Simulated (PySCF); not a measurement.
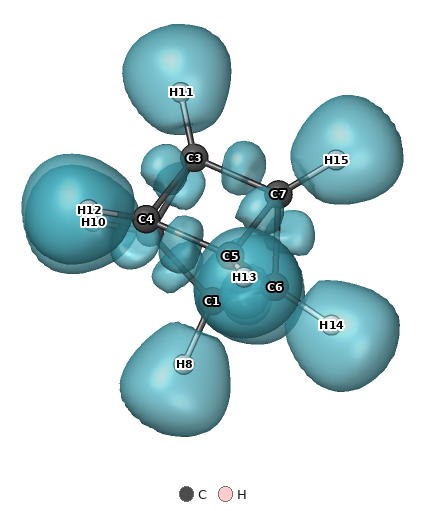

C7H8 (Quadricyclane). Isosurface of the ELF at 0.8 (cyan), seen at an oblique angle. Only the valence region is drawn (cores and ρ < 0.01 e/Å³ removed).

Geometry: PBE0-D3(BJ)/def2-TZVP.

Level of theory: PBE0/pcSseg-2, SCF density, gas phase, non-relativistic (PySCF).

```xyz
15

C    -0.1959    0.7786   -1.2214
C     0.9382   -0.1169   -0.7988
C     0.4295   -1.2508    0.0528
C     1.1174   -0.0758    0.6965
C    -0.2360    0.4246    1.2294
C    -1.0727    0.6268   -0.0069
C    -0.9238   -0.7504    0.5858
H     0.1267    1.8127   -1.3735
H    -0.6860    0.4247   -2.1332
H     1.8057   -0.2809   -1.4253
H     0.7568   -2.2767   -0.0335
H     2.0731   -0.0288    1.1981
H    -0.4262    0.8950    2.1831
H    -2.0245    1.1348    0.0824
H    -1.7435   -1.3516    0.9513
```

Question: Where are the electrons localised?

Answer: The surface consists of ten regions between bonded C–C atoms (shared pairs) and eight regions around hydrogen nuclei.

Values along some short contacts:
C–C (1.51 Å): the ELF peaks at about 0.95 between the atoms: a shared electron pair. C–H (1.08 Å): the ELF climbs to about 1 towards the hydrogen, as it does in any bond to H: an ordinary covalent bond to hydrogen.

The PBE0/pcSseg-2 NMR shielding run behind this (15 atoms in its input) took 74 s of wall time on one thread of Arm Neoverse V1, with a peak memory of 1.5 GiB. The host was shared with other jobs.
